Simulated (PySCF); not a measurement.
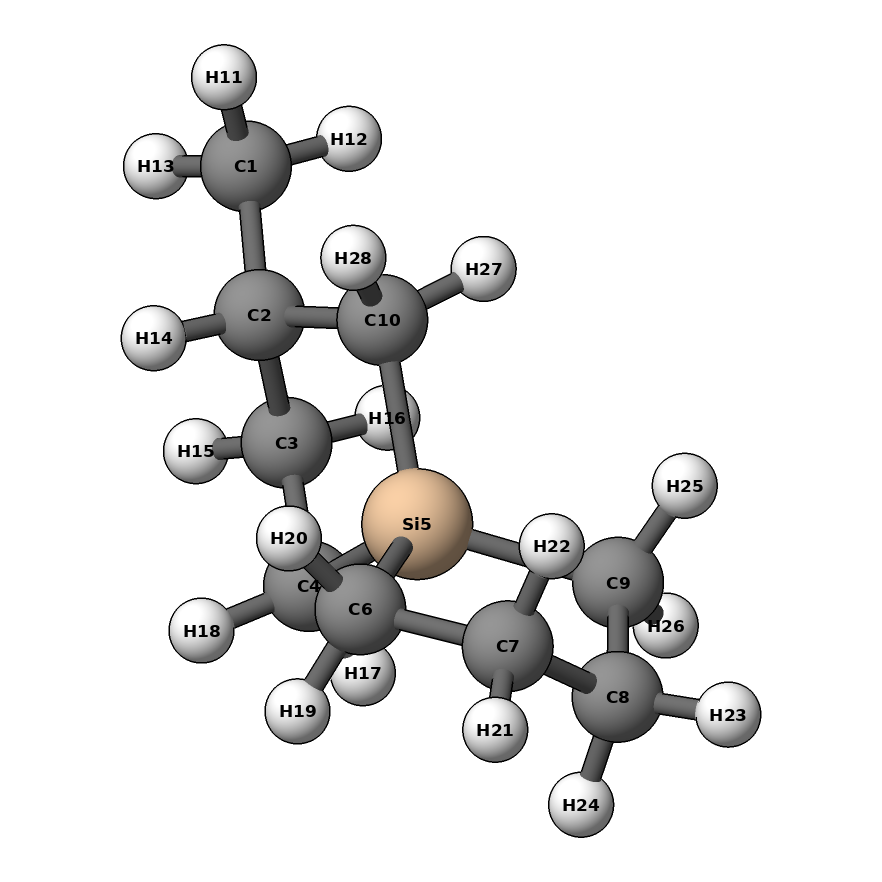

The computed structure is the end point of a PBE0-D3(BJ)/def2-SVP optimisation. No frequency run is at hand to confirm it as a minimum. Level of theory: GIAO ωB97X-D/pcSseg-1 NMR shielding, non-relativistic, gas phase (PySCF 2.14.0). Principal shieldings σ11 ≤ σ22 ≤ σ33, span Ω = σ33 − σ11, skew κ = 3(σiso − σ22)/Ω.

Give the shielding tensors of the Si atoms.

```tsv
atom	σ11	σ22	σ33	σiso	Ω	κ
Si5	297.9	315.8	320.7	311.4	22.8	−0.57
```

Shieldings and span in ppm.

Cost: the wB97X-D/pcSseg-1 NMR shielding run behind this (28 atoms in its input) took 98 s on one thread (processor not recorded).
